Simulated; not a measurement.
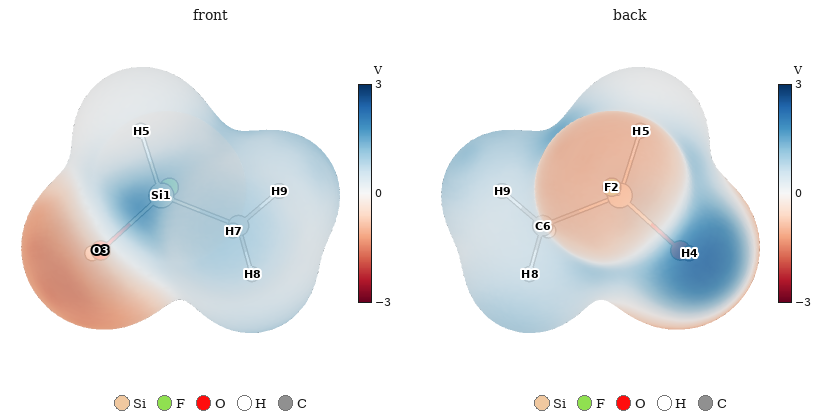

Figure 1: CH5FOSi. The molecular electrostatic potential painted on the density surface at 0.002 e/bohr³, seen from the front and from behind; the colour scale runs from red (negative) to blue (positive).

Not at a stationary point (largest force 0.5 eV/Å).

Method: RKS PBE/def2-SVP.

```xyz
9

Si   -0.5461   -0.0048   -0.3701
F    -0.1870    1.0072   -1.6435
O    -0.2770   -1.4698   -1.1371
H    -0.0828   -1.1508   -2.0394
H    -1.9871    0.2021   -0.0098
C     0.5932    0.3057    1.0702
H     0.3404   -0.3662    1.9201
H     1.6498    0.1216    0.7825
H     0.4966    1.3548    1.4271
```

**Which sites attract a positive test charge, and which a negative one?**

A positive charge is drawn to the negative regions and a negative charge to the positive ones. The most negative region (about −1.4 V) lies over O3, the most positive (about +2.1 V) over H4. O3 is a likely acceptor of a hydrogen bond.

Time and hardware: the PBE/def2-SVP relaxation behind this (9 atoms in its input) took 15 s on 2 threads of Intel Xeon Platinum 8375C (Ice Lake), with a peak memory of 0.17 GiB. The host was shared, and the program was a development build.
